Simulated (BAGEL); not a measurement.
**C6H12 (2-ethyl-1-butene) at PBE0/6-31G(d) (density fitting with cc-pvqz-jkfit, spherical functions)**

Aim: the energy change on altering one bond length of C6H12 (2-ethyl-1-butene) at PBE0/6-31G* (density fitting with cc-pvqz-jkfit, spherical functions), from 2 runs. 

Program for the calculation: BAGEL 1.2.2.

### 1 The structure to begin with

C6H12: 18 atoms, total charge 0, spin state singlet. SMILES: `C=C(CC)CC`. The coordinates come from a PBE0-D4/def2-TZVP relaxation. This is one conformer, not always the lowest.

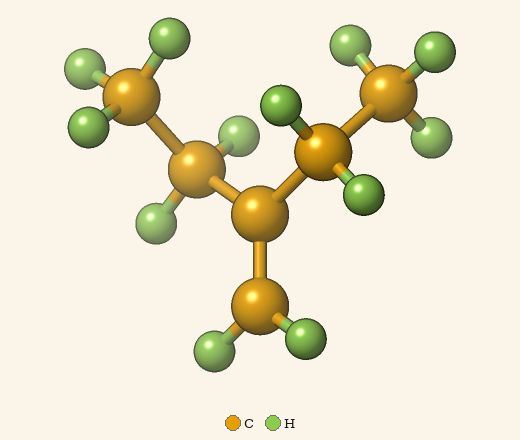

Viewed from a chosen angle; carbon amber, hydrogen green.

### 2 The energy at PBE0/6-31G(d) (density fitting with cc-pvqz-jkfit, spherical functions)

input.json reads:

```json
{ "bagel": [

{
  "title": "molecule",
  "basis": "6-31gs.json",
  "df_basis": "cc-pvqz-jkfit",
  "angstrom": "true",
  "geometry": [
    { "atom": "C", "xyz": [   -0.985500,   -1.617230,   -0.997690 ] },
    { "atom": "C", "xyz": [   -0.373120,   -0.612640,   -0.378080 ] },
    { "atom": "C", "xyz": [    0.711470,   -0.865590,    0.630670 ] },
    { "atom": "C", "xyz": [    2.040270,   -0.203560,    0.284060 ] },
    { "atom": "C", "xyz": [   -0.740890,    0.816510,   -0.661180 ] },
    { "atom": "C", "xyz": [   -1.195750,    1.590000,    0.571250 ] },
    { "atom": "H", "xyz": [   -0.720980,   -2.650660,   -0.799700 ] },
    { "atom": "H", "xyz": [   -1.772370,   -1.439930,   -1.723330 ] },
    { "atom": "H", "xyz": [    0.852970,   -1.944820,    0.731190 ] },
    { "atom": "H", "xyz": [    0.382070,   -0.506690,    1.613140 ] },
    { "atom": "H", "xyz": [    2.396350,   -0.532200,   -0.695420 ] },
    { "atom": "H", "xyz": [    2.803140,   -0.457610,    1.023180 ] },
    { "atom": "H", "xyz": [    1.957070,    0.885500,    0.260160 ] },
    { "atom": "H", "xyz": [   -1.529390,    0.832990,   -1.418060 ] },
    { "atom": "H", "xyz": [    0.120540,    1.330320,   -1.104440 ] },
    { "atom": "H", "xyz": [   -1.494170,    2.605530,    0.302040 ] },
    { "atom": "H", "xyz": [   -0.401200,    1.668760,    1.316920 ] },
    { "atom": "H", "xyz": [   -2.050510,    1.101310,    1.045300 ] }
  ]
},
{
  "title": "ks",
  "xc_func": "pbe0"
},
{
  "title": "print",
  "file": "orbitals.molden",
  "orbitals": "true"
}

]}
```

The basis set 6-31G* is read from a file made from the Basis Set Exchange's data (not shown).

Started as:

```sh
$ BAGEL_NUM_THREADS=1 BAGEL input.json > input.out
```

The log of the run:

```text
* using 1 threads per process

  ===============================================================
  ===============================================================

  *** Geometry ***

  { "atom" : "C", "xyz" : [     -1.862325,     -3.056122,     -1.885361 ] },
  { "atom" : "C", "xyz" : [     -0.705095,     -1.157722,     -0.714468 ] },
  { "atom" : "C", "xyz" : [      1.344483,     -1.635728,      1.191794 ] },
  { "atom" : "C", "xyz" : [      3.855552,     -0.384673,      0.536796 ] },
  { "atom" : "C", "xyz" : [     -1.400079,      1.542980,     -1.249449 ] },
  { "atom" : "C", "xyz" : [     -2.259640,      3.004665,      1.079506 ] },
  { "atom" : "H", "xyz" : [     -1.362455,     -5.009021,     -1.511214 ] },
  { "atom" : "H", "xyz" : [     -3.349294,     -2.721073,     -3.256622 ] },
  { "atom" : "H", "xyz" : [      1.611880,     -3.675177,      1.381749 ] },
  { "atom" : "H", "xyz" : [      0.722008,     -0.957505,      3.048393 ] },
  { "atom" : "H", "xyz" : [      4.528445,     -1.005712,     -1.314153 ] },
  { "atom" : "H", "xyz" : [      5.297167,     -0.864758,      1.933530 ] },
  { "atom" : "H", "xyz" : [      3.698326,      1.673352,      0.491631 ] },
  { "atom" : "H", "xyz" : [     -2.890128,      1.574123,     -2.679745 ] },
  { "atom" : "H", "xyz" : [      0.227788,      2.513940,     -2.087089 ] },
  { "atom" : "H", "xyz" : [     -2.823572,      4.923738,      0.570773 ] },
  { "atom" : "H", "xyz" : [     -0.758158,      3.153499,      2.488618 ] },
  { "atom" : "H", "xyz" : [     -3.874902,      2.081174,      1.975331 ] },

  Number of auxiliary basis functions:     1248

  Since a DF basis is specified, we compute 2- and 3-index integrals:
    o Being stored without compression. Storage requirement is 0.116 GB

  Number of basis functions:      108
  Number of electrons      :       48

    * METHOD: MOLECULE                             6.53

  *** Kohn-Sham DFT ***

    * Removing 38604 points whose weight is below 1.00e-10
    * Grid points: 229704

  === Nuclear Repulsion ===
   241.6041409712

       - DIIS with orbital gradients will be used.

  === KS iteration (pbe0 / 6-31gs.json) ===
      0       -166.13852726          0.17431518           2.95
      1       -167.12846909          0.13129273           2.71
      2       -160.98040992          0.20150122           2.57
      3       -200.55710005          0.11972490           2.64
      4       -231.83546672          0.06422402           2.58
      5       -235.02601198          0.02400077           2.61
      6       -235.25668651          0.01843090           2.64
      7       -235.51871505          0.00513620           2.72
      8       -235.53398252          0.00396969           2.78
      9       -235.54473131          0.00135405           2.79
     10       -235.54605791          0.00030859           2.80
     11       -235.54612431          0.00007153           2.58
     12       -235.54612872          0.00001687           2.68
     13       -235.54612892          0.00000693           2.57
     14       -235.54612896          0.00000130           2.73
     15       -235.54612896          0.00000086           2.58
     16       -235.54612896          0.00000018           2.65
     17       -235.54612896          0.00000003           2.61
     18       -235.54612896          0.00000002           2.76
     19       -235.54612896          0.00000001           2.74
    * SCF iteration converged.

    * Permanent dipole moment:
           (   -0.093531,    -0.153523,    -0.094960) a.u.

    * METHOD: KS                                  58.97

    * METHOD: PRINT                                0.09

  ===============================================================
```

Wall time 66 s (1 thread of AMD EPYC, shared host); peak memory 1.1 GiB.

### 3 The distorted shape

input.json reads:

```json
{ "bagel" : [

{
  "title" : "molecule",
  "basis" : "6-31gs.json",
  "df_basis" : "cc-pvqz-jkfit",
  "angstrom" : "true",
  "geometry" : [
    { "atom" : "C", "xyz" : [      -1.169204,      -1.918590,      -1.183563 ] },
    { "atom" : "C", "xyz" : [      -0.373120,      -0.612640,      -0.378080 ] },
    { "atom" : "C", "xyz" : [       0.711470,      -0.865590,       0.630670 ] },
    { "atom" : "C", "xyz" : [       2.040270,      -0.203560,       0.284060 ] },
    { "atom" : "C", "xyz" : [      -0.740890,       0.816510,      -0.661180 ] },
    { "atom" : "C", "xyz" : [      -1.195750,       1.590000,       0.571250 ] },
    { "atom" : "H", "xyz" : [      -0.904684,      -2.952020,      -0.985573 ] },
    { "atom" : "H", "xyz" : [      -1.956074,      -1.741290,      -1.909203 ] },
    { "atom" : "H", "xyz" : [       0.852970,      -1.944820,       0.731190 ] },
    { "atom" : "H", "xyz" : [       0.382070,      -0.506690,       1.613140 ] },
    { "atom" : "H", "xyz" : [       2.396350,      -0.532200,      -0.695420 ] },
    { "atom" : "H", "xyz" : [       2.803140,      -0.457610,       1.023180 ] },
    { "atom" : "H", "xyz" : [       1.957070,       0.885500,       0.260160 ] },
    { "atom" : "H", "xyz" : [      -1.529390,       0.832990,      -1.418060 ] },
    { "atom" : "H", "xyz" : [       0.120540,       1.330320,      -1.104440 ] },
    { "atom" : "H", "xyz" : [      -1.494170,       2.605530,       0.302040 ] },
    { "atom" : "H", "xyz" : [      -0.401200,       1.668760,       1.316920 ] },
    { "atom" : "H", "xyz" : [      -2.050510,       1.101310,       1.045300 ] }
  ]
},

{
  "title" : "ks",
  "xc_func" : "pbe0"
},

{
  "title" : "print",
  "file" : "orbitals.molden",
  "orbitals" : "true"
}

]}
```

The basis set 6-31G* is read from a file made from the Basis Set Exchange's data (not shown).

Started as:

```sh
$ BAGEL_NUM_THREADS=1 BAGEL input.json > input.out
```

The log of the run:

```text
* using 1 threads per process

  ===============================================================
  ===============================================================

  *** Geometry ***

  { "atom" : "C", "xyz" : [     -2.209475,     -3.625610,     -2.236610 ] },
  { "atom" : "C", "xyz" : [     -0.705095,     -1.157722,     -0.714468 ] },
  { "atom" : "C", "xyz" : [      1.344483,     -1.635728,      1.191794 ] },
  { "atom" : "C", "xyz" : [      3.855552,     -0.384673,      0.536796 ] },
  { "atom" : "C", "xyz" : [     -1.400079,      1.542980,     -1.249449 ] },
  { "atom" : "C", "xyz" : [     -2.259640,      3.004665,      1.079506 ] },
  { "atom" : "H", "xyz" : [     -1.709605,     -5.578509,     -1.862463 ] },
  { "atom" : "H", "xyz" : [     -3.696444,     -3.290561,     -3.607871 ] },
  { "atom" : "H", "xyz" : [      1.611880,     -3.675177,      1.381749 ] },
  { "atom" : "H", "xyz" : [      0.722008,     -0.957505,      3.048393 ] },
  { "atom" : "H", "xyz" : [      4.528445,     -1.005712,     -1.314153 ] },
  { "atom" : "H", "xyz" : [      5.297167,     -0.864758,      1.933530 ] },
  { "atom" : "H", "xyz" : [      3.698326,      1.673352,      0.491631 ] },
  { "atom" : "H", "xyz" : [     -2.890128,      1.574123,     -2.679745 ] },
  { "atom" : "H", "xyz" : [      0.227788,      2.513940,     -2.087089 ] },
  { "atom" : "H", "xyz" : [     -2.823572,      4.923738,      0.570773 ] },
  { "atom" : "H", "xyz" : [     -0.758158,      3.153499,      2.488618 ] },
  { "atom" : "H", "xyz" : [     -3.874902,      2.081174,      1.975331 ] },

  Number of auxiliary basis functions:     1248

  Since a DF basis is specified, we compute 2- and 3-index integrals:
    o Being stored without compression. Storage requirement is 0.116 GB

  Number of basis functions:      108
  Number of electrons      :       48

    * METHOD: MOLECULE                             6.03

  *** Kohn-Sham DFT ***

    * Removing 37707 points whose weight is below 1.00e-10
    * Grid points: 230601

  === Nuclear Repulsion ===
   233.3004838651

       - DIIS with orbital gradients will be used.

  === KS iteration (pbe0 / 6-31gs.json) ===
      0       -180.29030722          0.15855905           4.30
      1       -168.28295386          0.11770081           2.83
      2       -183.32162052          0.18359684           2.75
      3       -214.79754920          0.10688829           2.88
      4       -220.49793587          0.09138830           2.73
      5       -233.83508744          0.04155656           2.79
      6       -233.95484859          0.03767251           2.85
      7       -234.47640196          0.03058267           2.74
      8       -235.29142809          0.01296582           2.69
      9       -235.44750781          0.00276113           2.75
     10       -235.45374427          0.00081367           2.71
     11       -235.45426538          0.00020752           2.68
     12       -235.45430471          0.00007922           2.62
     13       -235.45430943          0.00002208           2.70
     14       -235.45430983          0.00000353           2.62
     15       -235.45430984          0.00000265           2.64
     16       -235.45430984          0.00000028           2.60
     17       -235.45430984          0.00000011           2.59
     18       -235.45430984          0.00000006           2.57
     19       -235.45430984          0.00000003           2.57
     20       -235.45430984          0.00000001           2.59
    * SCF iteration converged.

    * Permanent dipole moment:
           (   -0.165561,    -0.271790,    -0.167921) a.u.

    * METHOD: KS                                  64.15

    * METHOD: PRINT                                0.07

  ===============================================================
```

It took 71 s on 1 thread of AMD EPYC, shared host; peak memory 1.1 GiB.

### 4 Summary of results

Level: PBE0/6-31G* (density fitting with cc-pvqz-jkfit, spherical functions).

| quantity | value |
| --- | --- |
| first shape: total energy | -235.54613 Eh |
| first shape: dipole moment | 0.52 D |
| first shape: HOMO energy | -6.77 eV |
| first shape: LUMO energy | 1.05 eV |
| first shape: HOMO–LUMO gap | 7.83 eV |
| distorted shape: total energy | -235.45431 Eh |
| distorted shape: dipole moment | 0.91 D |
| distorted shape: HOMO energy | -5.48 eV |
| distorted shape: LUMO energy | -0.67 eV |
| distorted shape: HOMO–LUMO gap | 4.81 eV |
| energy change with the C1–C2 bond stretched from 1.330 to 1.729 Å | 2.499 eV |

In words: With the C1–C2 bond stretched from 1.330 to 1.729 Å the energy rises by 2.50 eV (241 kJ/mol). The first shape isn't relaxed at this level, so the change isn't measured from a minimum.
